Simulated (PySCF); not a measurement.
Consider C₄H₉Si₂ (SMILES [C]#C[SiH2]CC[SiH3]) (doublet).

```xyz
15

C    -2.5472    2.5925    1.0407
C    -2.3441    1.4672    0.6756
Si   -2.1250   -0.2740    0.0385
C    -0.2754   -0.6638    0.3129
C     0.6546    0.2627   -0.4646
Si    2.4901   -0.1891   -0.2335
H    -2.9900   -1.1736    0.8101
H    -2.4640   -0.2921   -1.3900
H    -0.0986   -1.6986    0.0102
H    -0.0382   -0.6067    1.3767
H     0.4004    0.2273   -1.5262
H     0.4846    1.2920   -0.1428
H     2.8308   -0.1122    1.1884
H     3.3156    0.7363   -1.0090
H     2.7019   -1.5599   -0.7088
```

Geometry: GFN2-xTB.

These are results of UKS B3LYP, pcH-1 on C H Si, non-relativistic, mean-field spin-orbit, GIAO in PySCF, not measurements.

> Predict the electron density, electron localisation function and spin density between the atoms.

C–Si (1.91 Å): the density is about 0.92 e/Å³ at the midpoint; the ELF peaks at about 0.95 between the atoms; localised, covalent bonding.
Si–H (1.46 Å): ρ at the midpoint is about 0.81 e/Å³; the ELF climbs to about 1 towards the hydrogen, as it does in any bond to H.
The unpaired spin (1 electron) lies mostly on C1 (about 1.0), in electrons by Hirshfeld's partition.

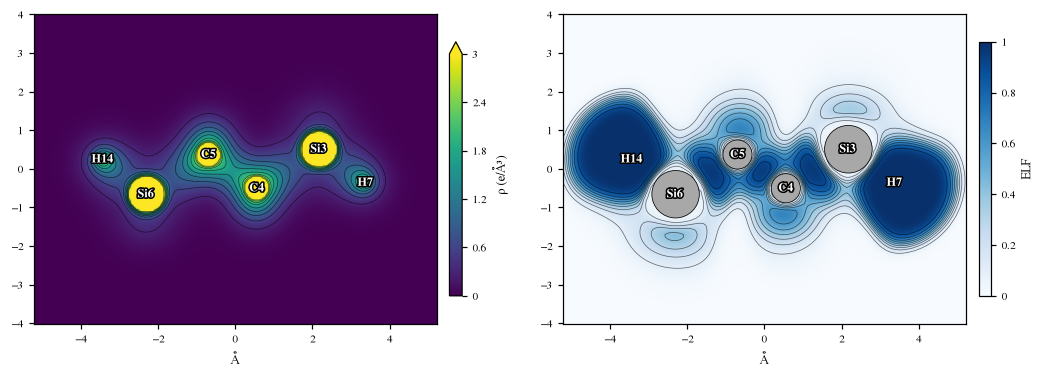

Computed electron density and electron localisation function on the plane of atoms C5, Si6 and H14, in this order. Grey discs cover the atomic cores in the ELF map. 

Time and hardware: the PySCF run behind this (15 atoms in its input) took 56 s of wall time on one thread of AMD EPYC 7B13, with a peak memory of 0.91 GiB. The host was shared with other jobs, which can slow a run.
